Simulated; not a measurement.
# Phonon branches of PtSe₂

A single layer of PtSe₂ with a hexagonal cell, 2.6 Å from its lowest to its highest nuclei; a = 3.700 Å in the plane. The plot shows phonons computed with PBEsol by linear response on a 6 × 6 × 1 mesh of wavevectors (a plane-wave cutoff of 420 eV and 12 × 12 × 1 k-points). Acoustic and optical branches have colours of their own. The density of states is smoothed a little.

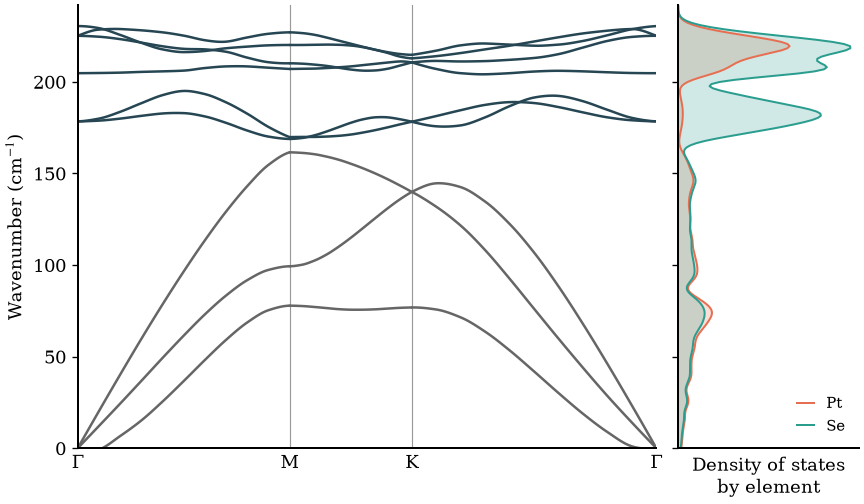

**What is the highest frequency on the path, in cm⁻¹ and in THz?** 230 cm⁻¹, which is 6.91 THz.

**How many atoms does the primitive cell hold, judging by the number of branches?** Three: there are 9 branches, three for each atom.

Run time: 25 min on 4 threads of Arm Neoverse V1, shared host (DFPT phonons, PBEsol, PtSe2, 3 atoms, k-mesh 12×12×1, cutoff 420 eV, q-mesh 6×6×1).
